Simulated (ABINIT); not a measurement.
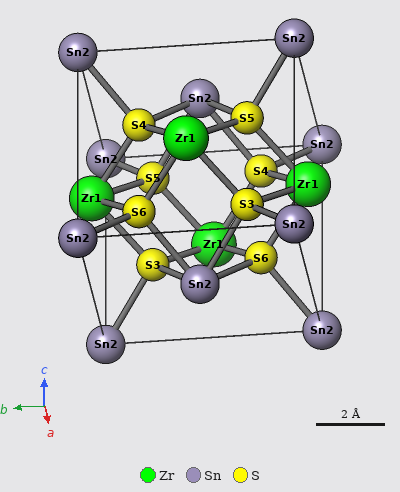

The starting structure (ball-and-stick view of the cell 2 times as large as that of the calculation, set on its symmetry axes, seen at an oblique angle; atoms are numbered from 1 in the order of the input). An atom can appear more than once, as a periodic image.

Geometry relaxation of ZrSnS4 (part 1 of 4)

The run: geometry relaxation of ZrSnS4 (6 atoms in the cell). Method and program: Kohn-Sham DFT of a periodic cell, PBE, JTH PAW PBE v2.0, no spin polarisation (ABINIT 10.8.3).

The structure was built on a prototype by a generator; it need not be a known phase. The geometry was changed: shear strain of 2 %.

### The program's output
```
.Version 10.8.3 of ABINIT
 Symmetries : space group Cm m m (# 65); Bravais oC (1-face-center ortho.)
================================================================================
 Values of the parameters that define the memory need of the present run
     intxc =       0    ionmov =      22      iscf =      17    lmnmax =      18
     lnmax =       6     mgfft =      54  mpssoang =       3    mqgrid =    3577
     natom =       6  nloc_mem =       2    nspden =       1   nspinor =       1
    nsppol =       1      nsym =       8    n1xccc =       1    ntypat =       3
    occopt =       3   xclevel =       2
       mpw =        4322          nfft =       69984          nkpt =          14
Pmy_natom=         2
 PAW method is used; the additional fine FFT grid is defined by:
   mgfftf=        72    nfftf =    209952
================================================================================
================================================================================

--------------------------------------------------------------------------------
------------- Echo of variables that govern the present computation ------------
--------------------------------------------------------------------------------
 -outvars: echo values of preprocessed input variables --------
            acell      8.5237712859E+00  8.5237712859E+00  1.1976290501E+01 Bohr
              amu      9.12240000E+01  1.18710000E+02  3.20660000E+01
          chkprim           0
      chksymtnons           0
             ecut      2.20000000E+01 Hartree
           enunit           2
           ionmov          22
              ixc          11
         kptrlatt        4    0    0      0    4    0      0    0    3
          kptrlen      3.40950851E+01
            natom           6
            nband          30
            ngfft          36      36      54
          ngfftdg          54      54      72
             nkpt          14
            nstep         100
             nsym           8
            ntime          60
           ntypat           3
           occopt           3
        pawecutdg      4.40000000E+01 Hartree
         pawxcdev           0
           prtden           0
        prtebands           0
           prteig           0
            prtwf           0
            rprim      9.9995000370E-01  9.9995000000E-03  0.0000000000E+00
                       9.9995000000E-03  9.9995000370E-01  0.0000000000E+00
                       0.0000000000E+00  0.0000000000E+00  1.0000000000E+00
          spgroup          65
           tolsym      1.00000000E-06
           tolvrs      1.00000000E-09
           tsmear      1.83746611E-03 Hartree
            typat      1  2  3  3  3  3
           useylm           1
           xangst      2.2777317998E+00  2.2777317998E+00  3.1687900000E+00
                       0.0000000000E+00  0.0000000000E+00  0.0000000000E+00
                       2.2551799999E+00  2.2551799916E-02  1.6915634778E+00
                       2.2551799916E-02  2.2551799999E+00  4.6460165222E+00
                       2.2551799999E+00  2.2551799916E-02  4.6460165222E+00
                       2.2551799916E-02  2.2551799999E+00  1.6915634778E+00
            xcart      4.3042892899E+00  4.3042892899E+00  5.9881452505E+00
                       0.0000000000E+00  0.0000000000E+00  0.0000000000E+00
                       4.2616725644E+00  4.2616725487E-02  3.1965916976E+00
                       4.2616725487E-02  4.2616725644E+00  8.7796988034E+00
                       4.2616725644E+00  4.2616725487E-02  8.7796988034E+00
                       4.2616725487E-02  4.2616725644E+00  3.1965916976E+00
             xred      5.0000000000E-01  5.0000000000E-01  5.0000000000E-01
                       0.0000000000E+00  0.0000000000E+00  0.0000000000E+00
                       5.0000000000E-01 -1.6536200613E-19  2.6691000000E-01
                       2.4405275591E-19  5.0000000000E-01  7.3309000000E-01
                       5.0000000000E-01 -1.6536200613E-19  7.3309000000E-01
                       2.4405275591E-19  5.0000000000E-01  2.6691000000E-01
            znucl       40.00000   50.00000   16.00000

================================================================================

 chkinp: Checking input parameters for consistency.

================================================================================
== DATASET  1 ==================================================================

--- !DatasetInfo
iteration_state: {dtset: 1, }
dimensions: {natom: 6, nkpt: 14, mband: 30, nsppol: 1, nspinor: 1, nspden: 1, mpw: 4322, }
cutoff_energies: {ecut:  22.0, pawecutdg:  44.0, }
electrons: {nelect:   5.00000000E+01, charge:   0.00000000E+00, occopt:   3.00000000E+00, tsmear:   1.83746611E-03, }
meta: {optdriver: 0, ionmov: 22, optcell: 0, iscf: 17, paral_kgb: 0, }
...

 Exchange-correlation functional for the present dataset will be:
  GGA: Perdew-Burke-Ernzerhof functional - ixc=11
  J.P.Perdew, K.Burke, M.Ernzerhof, PRL 77, 3865 (1996)

 Real(R)+Recip(G) space primitive vectors, cartesian coordinates (Bohr,Bohr^-1):
 R(1)=  8.5233451  0.0852335  0.0000000  G(1)=  0.1173366 -0.0011734  0.0000000
 R(2)=  0.0852335  8.5233451  0.0000000  G(2)= -0.0011734  0.1173366  0.0000000
 R(3)=  0.0000000  0.0000000 11.9762905  G(3)=  0.0000000  0.0000000  0.0834983
 Unit cell volume ucvol=  8.6995951E+02 bohr^3
 Angles (23,13,12)=  9.00000000E+01  9.00000000E+01  8.88541226E+01 degrees

 Coarse grid specifications (used for wave-functions):

 getcut: wavevector=  0.0000  0.0000  0.0000  ngfft=  36  36  54
         ecut(hartree)=     22.000   => boxcut(ratio)=   2.00070

 Fine grid specifications (used for densities):

 getcut: wavevector=  0.0000  0.0000  0.0000  ngfft=  54  54  72
         ecut(hartree)=     44.000   => boxcut(ratio)=   2.01335

--- Pseudopotential description ------------------------------------------------
- pspini: atom type   1  psp file is ./Zr.GGA_PBE-JTH.xml
 Pseudopotential format is: paw10
 basis_size (lnmax)=  6 (lmn_size= 18), orbitals=   0   0   1   1   2   2
 Spheres core radius: rc_sph= 2.22030268
 Shapefunction is BESSEL type: shapef(r,l)=aa(1,l)*jl(q(1,l)*r)+aa(2,l)*jl(q(2,l)*r)
 Radius for shape functions =  2.22030268
 Compensation charge density is not taken into account in XC energy/potential

- pspini: atom type   2  psp file is ./Sn.GGA_PBE-JTH.xml
 Pseudopotential format is: paw10
 basis_size (lnmax)=  6 (lmn_size= 18), orbitals=   0   0   1   1   2   2
 Spheres core radius: rc_sph= 2.51086398
 Shapefunction is BESSEL type: shapef(r,l)=aa(1,l)*jl(q(1,l)*r)+aa(2,l)*jl(q(2,l)*r)
 Radius for shape functions =  1.40702157
 Compensation charge density is not taken into account in XC energy/potential

- pspini: atom type   3  psp file is ./S.GGA_PBE-JTH.xml
 Pseudopotential format is: paw10
 basis_size (lnmax)=  4 (lmn_size=  8), orbitals=   0   0   1   1
 Spheres core radius: rc_sph= 1.90380259
 Shapefunction is SIN type: shapef(r)=[sin(pi*r/rshp)/(pi*r/rshp)]**2
 Radius for shape functions =  1.40128485
 Compensation charge density is not taken into account in XC energy/potential

   2.71300196E+03                                ecore*ucvol(ha*bohr**3)
--------------------------------------------------------------------------------

================================================================================

=== [ionmov=22] Limited-memory Broyden-Fletcher-Goldfarb-Shanno method
================================================================================

--- Iteration: ( 1/60) Internal Cycle: (1/1)
--------------------------------------------------------------------------------

---SELF-CONSISTENT-FIELD CONVERGENCE--------------------------------------------

--- !BeginCycle
iteration_state: {dtset: 1, itime: 1, icycle: 1, }
solver: {iscf: 17, nstep: 100, nline: 4, wfoptalg: 10, }
tolerances: {tolvrs: 1.00E-09, }
...

     iter   Etot(hartree)      deltaE(h)  residm     nres2
 ETOT  1  -158.40450230532    -1.584E+02 1.739E-01 1.435E+01
 ETOT  2  -158.66003325019    -2.555E-01 3.117E-02 2.454E+00
 ETOT  3  -158.66104232206    -1.009E-03 3.090E-02 6.357E-01
 ETOT  4  -158.66125313443    -2.108E-04 9.100E-03 1.154E-02
 ETOT  5  -158.66135256484    -9.943E-05 4.926E-03 3.878E-03
 ETOT  6  -158.66140586138    -5.330E-05 4.142E-03 6.225E-04
 ETOT  7  -158.66141886172    -1.300E-05 1.455E-03 1.440E-04
 ETOT  8  -158.66142472332    -5.862E-06 1.478E-03 2.336E-05
 ETOT  9  -158.66142566967    -9.464E-07 8.949E-04 2.533E-06
 ETOT 10  -158.66142572906    -5.939E-08 7.230E-04 1.363E-07
 ETOT 11  -158.66142573160    -2.539E-09 5.082E-04 4.293E-08
 ETOT 12  -158.66142573337    -1.770E-09 3.848E-04 6.434E-09
 ETOT 13  -158.66142573363    -2.551E-10 3.099E-04 6.774E-10

 At SCF step   13       nres2   =  6.77E-10 < tolvrs=  1.00E-09 =>converged.

 Cartesian components of stress tensor (hartree/bohr^3)
  sigma(1 1)= -1.63956408E-06  sigma(3 2)=  0.00000000E+00
  sigma(2 2)= -1.63956408E-06  sigma(3 1)=  0.00000000E+00
  sigma(3 3)=  7.43558626E-06  sigma(2 1)=  2.81786466E-05

--- !ResultsGS
iteration_state: {dtset: 1, itime: 1, icycle: 1, }
comment   : Summary of ground state results
lattice_vectors:
- [  8.5233451,   0.0852335,   0.0000000, ]
- [  0.0852335,   8.5233451,   0.0000000, ]
- [  0.0000000,   0.0000000,  11.9762905, ]
lattice_lengths: [   8.52377,    8.52377,   11.97629, ]
lattice_angles: [ 90.000,  90.000,  88.854, ] # degrees, (23, 13, 12)
lattice_volume:   8.6995951E+02
convergence: {deltae: -2.551E-10, res2:  6.774E-10, residm:  3.099E-04, diffor: null, }
etotal    :  -1.58661426E+02
entropy   :   0.00000000E+00
fermie    :   2.42162031E-01
cartesian_stress_tensor: # hartree/bohr^3
- [ -1.63956408E-06,   2.81786466E-05,   0.00000000E+00, ]
- [  2.81786466E-05,  -1.63956408E-06,   0.00000000E+00, ]
- [  0.00000000E+00,   0.00000000E+00,   7.43558626E-06, ]
pressure_GPa:  -4.0762E-02
xred      :
- [  5.0000E-01,   5.0000E-01,   5.0000E-01, Zr]
- [  0.0000E+00,   0.0000E+00,   0.0000E+00, Sn]
- [  5.0000E-01,  -1.6536E-19,   2.6691E-01,  S]
- [  2.4405E-19,   5.0000E-01,   7.3309E-01,  S]
- [  5.0000E-01,  -1.6536E-19,   7.3309E-01,  S]
- [  2.4405E-19,   5.0000E-01,   2.6691E-01,  S]
cartesian_forces: # hartree/bohr
- [  7.89864330E-30,  -7.89864327E-32,   3.61400724E-20, ]
- [  7.89864330E-30,  -7.89864327E-32,   3.61400724E-20, ]
- [  7.66168400E-30,   2.36169435E-29,  -1.59466513E-03, ]
- [ -3.95524563E-29,   6.31891464E-30,   1.59466513E-03, ]
- [  8.13560259E-30,  -2.37749163E-29,   1.59466513E-03, ]
- [  7.95788312E-30,  -6.00296890E-30,  -1.59466513E-03, ]
force_length_stats: {min:   3.61400724E-20, max:   1.59466513E-03, mean:   1.06311009E-03, }
...

 Integrated electronic density in atomic spheres:
 ------------------------------------------------
 Atom  Sphere_radius  Integrated_density
    1        2.22030          8.87372912
    2        2.51086         11.72348830
    3        1.90380          3.54400552
    4        1.90380          3.54400552
    5        1.90380          3.54400552
    6        1.90380          3.54400552

---OUTPUT-----------------------------------------------------------------------

 Cartesian coordinates (xcart) [bohr]
  4.30428928993533E+00  4.30428928993533E+00  5.98814525051532E+00
  0.00000000000000E+00  0.00000000000000E+00  0.00000000000000E+00
  4.26167256444854E+00  4.26167254867956E-02  3.19659169763009E+00
  4.26167254867956E-02  4.26167256444854E+00  8.77969880340055E+00
  4.26167256444854E+00  4.26167254867956E-02  8.77969880340055E+00
  4.26167254867956E-02  4.26167256444854E+00  3.19659169763009E+00
 Reduced coordinates (xred)
  5.00000000000000E-01  5.00000000000000E-01  5.00000000000000E-01
  0.00000000000000E+00  0.00000000000000E+00  0.00000000000000E+00
  5.00000000000000E-01 -1.65362006131841E-19  2.66910000000000E-01
  2.44052755913685E-19  5.00000000000000E-01  7.33090000000000E-01
  5.00000000000000E-01 -1.65362006131841E-19  7.33090000000000E-01
  2.44052755913685E-19  5.00000000000000E-01  2.66910000000000E-01
 Cartesian forces (fcart) [Ha/bohr]; max,rms= 1.59467E-03 7.51732E-04 (free atoms)
  7.89864329638004E-30 -7.89864326715362E-32  3.61400724161835E-20
  7.89864329638004E-30 -7.89864326715362E-32  3.61400724161835E-20
  7.66168399836543E-30  2.36169434564686E-29 -1.59466512979581E-03
 -3.95524563064038E-29  6.31891463564271E-30  1.59466512979581E-03
  8.13560259439465E-30 -2.37749163218117E-29  1.59466512979581E-03
  7.95788312088369E-30 -6.00296890495657E-30 -1.59466512979581E-03
 Gradient of E wrt nuclear positions in reduced coordinates (gred)
 -6.73161305788597E-29  1.77715314204912E-45 -4.32824005984498E-19
 -6.73161305788597E-29  1.77715314204912E-45 -4.32824005984498E-19
 -6.73161305788597E-29 -2.01948391736579E-28  1.90981728462984E-02
  3.36580652894298E-28 -5.04870979341448E-29 -1.90981728462984E-02
 -6.73161305788597E-29  2.01948391736579E-28 -1.90981728462984E-02
 -6.73161305788597E-29  5.04870979341447E-29  1.90981728462984E-02
 Total energy (etotal) [Ha]= -1.58661425733627E+02

--- Iteration: ( 2/60) Internal Cycle: (1/1)
--------------------------------------------------------------------------------

---SELF-CONSISTENT-FIELD CONVERGENCE--------------------------------------------

--- !BeginCycle
iteration_state: {dtset: 1, itime: 2, icycle: 1, }
solver: {iscf: 17, nstep: 100, nline: 4, wfoptalg: 10, }
tolerances: {tolvrs: 1.00E-09, }
...

     iter   Etot(hartree)      deltaE(h)  residm     nres2
 ETOT  1  -158.66144158722    -1.587E+02 1.962E-04 7.020E-04
 ETOT  2  -158.66143602336     5.564E-06 1.207E-04 9.657E-05
 ETOT  3  -158.66143561311     4.102E-07 6.629E-05 1.296E-05
 ETOT  4  -158.66143555120     6.191E-08 7.399E-05 2.117E-06
 ETOT  5  -158.66143554917     2.030E-09 5.292E-05 5.070E-07
 ETOT  6  -158.66143555286    -3.687E-09 4.591E-05 1.071E-07
 ETOT  7  -158.66143555561    -2.747E-09 4.152E-05 9.562E-09
 ETOT  8  -158.66143555593    -3.268E-10 3.580E-05 2.810E-09
 ETOT  9  -158.66143555596    -2.836E-11 3.215E-05 3.468E-10

 At SCF step    9       nres2   =  3.47E-10 < tolvrs=  1.00E-09 =>converged.

 Cartesian components of stress tensor (hartree/bohr^3)
  sigma(1 1)= -1.20983476E-06  sigma(3 2)=  0.00000000E+00
  sigma(2 2)= -1.20983476E-06  sigma(3 1)=  0.00000000E+00
  sigma(3 3)=  8.07168090E-06  sigma(2 1)=  2.84426608E-05

--- !ResultsGS
iteration_state: {dtset: 1, itime: 2, icycle: 1, }
comment   : Summary of ground state results
lattice_vectors:
- [  8.5233451,   0.0852335,   0.0000000, ]
- [  0.0852335,   8.5233451,   0.0000000, ]
- [  0.0000000,   0.0000000,  11.9762905, ]
lattice_lengths: [   8.52377,    8.52377,   11.97629, ]
lattice_angles: [ 90.000,  90.000,  88.854, ] # degrees, (23, 13, 12)
lattice_volume:   8.6995951E+02
convergence: {deltae: -2.836E-11, res2:  3.468E-10, residm:  3.215E-05, diffor: null, }
etotal    :  -1.58661436E+02
entropy   :   0.00000000E+00
fermie    :   2.42180793E-01
cartesian_stress_tensor: # hartree/bohr^3
- [ -1.20983476E-06,   2.84426608E-05,   0.00000000E+00, ]
- [  2.84426608E-05,  -1.20983476E-06,   0.00000000E+00, ]
- [  0.00000000E+00,   0.00000000E+00,   8.07168090E-06, ]
pressure_GPa:  -5.5429E-02
xred      :
- [  5.0000E-01,   5.0000E-01,   5.0000E-01, Zr]
- [  9.2689E-31,  -8.8786E-47,   3.0176E-21, Sn]
- [  5.0000E-01,  -1.6536E-19,   2.6678E-01,  S]
- [  2.4405E-19,   5.0000E-01,   7.3322E-01,  S]
- [  5.0000E-01,  -1.6536E-19,   7.3322E-01,  S]
- [  2.4405E-19,   5.0000E-01,   2.6678E-01,  S]
cartesian_forces: # hartree/bohr
- [ -0.00000000E+00,  -0.00000000E+00,  -0.00000000E+00, ]
- [ -0.00000000E+00,  -0.00000000E+00,  -0.00000000E+00, ]
- [ -1.90396797E-28,   8.48314290E-29,  -1.48374895E-03, ]
- [  1.91018815E-28,  -1.47033245E-28,   1.48374895E-03, ]
- [  1.90396797E-28,  -8.48314290E-29,   1.48374895E-03, ]
- [ -1.91018815E-28,   1.47033245E-28,  -1.48374895E-03, ]
force_length_stats: {min:   0.00000000E+00, max:   1.48374895E-03, mean:   9.89165965E-04, }
...

 Integrated electronic density in atomic spheres:
 ------------------------------------------------
 Atom  Sphere_radius  Integrated_density
    1        2.22030          8.87334333
    2        2.51086         11.72357584
    3        1.90380          3.54463477
    4        1.90380          3.54463477
    5        1.90380          3.54463477
    6        1.90380          3.54463477

---OUTPUT-----------------------------------------------------------------------
```

Run time: the PBE relaxation behind this (6 atoms in its input) needed 2.1 min (wall time) on 4 MPI ranks of Arm Neoverse V2. Launch command: `mpirun --bind-to none -np 4 abinit run.abi > log 2>&1`. The host was shared with other jobs.
